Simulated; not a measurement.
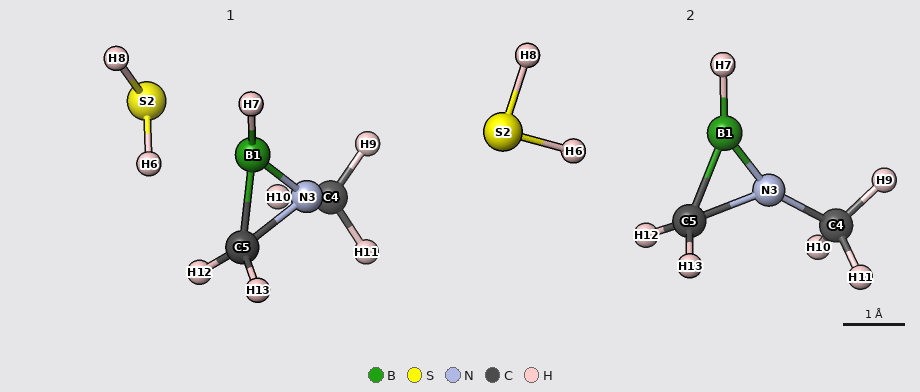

Two geometries of C2H8BNS (started from a transition state, displaced along its imaginary mode), drawn at one scale. One is the start of a relaxation, the other its converged end. The picture is a ball-and-stick view, seen from a free direction.

Level of theory: RKS PBE0-D4/def2-TZVP. Set-up: force threshold 0.005 eV/Å; at most 200 steps.

**Which geometry has the lower energy?**

Structure 2 is the relaxed one. S2 moves most after the best rigid fit: 2.75 Å. Largest moves by element: S 2.75 Å, H 1.58 Å, B 0.92 Å, C 0.89 Å, N 0.64 Å. Some distances before and after: B1–S2 2.346 → 3.989 Å, S2–H6 1.216 → 1.346 Å, B1–N3 1.391 → 1.337 Å, B1–H7 1.201 → 1.184 Å. Among the angles between lasting bonds that change: B1–N3–C4 138.3° → 158.3°, C5–B1–H7 143.2° → 154.8°, C4–N3–C5 124.0° → 133.8°. Over 68 accepted moves (75 points after the start) the energy falls by 20.3 kcal/mol. Largest force component: 4.2 eV/Å at the start, 0.0016 eV/Å at the end. The line search rejected the trial steps at points 10, 13, 15, 26, 29, 52, 57 of the run, counted from 0.

The PBE0-D4/def2-TZVP run behind this (13 atoms in its input) needed 3.3 min on 8 threads of virtual AMD Turin. Command: `dft run in.yaml --threads 8 --pin off --events-out ev --progress --plain --max-ram 19148MiB`. The host was shared, and the program was a development build.
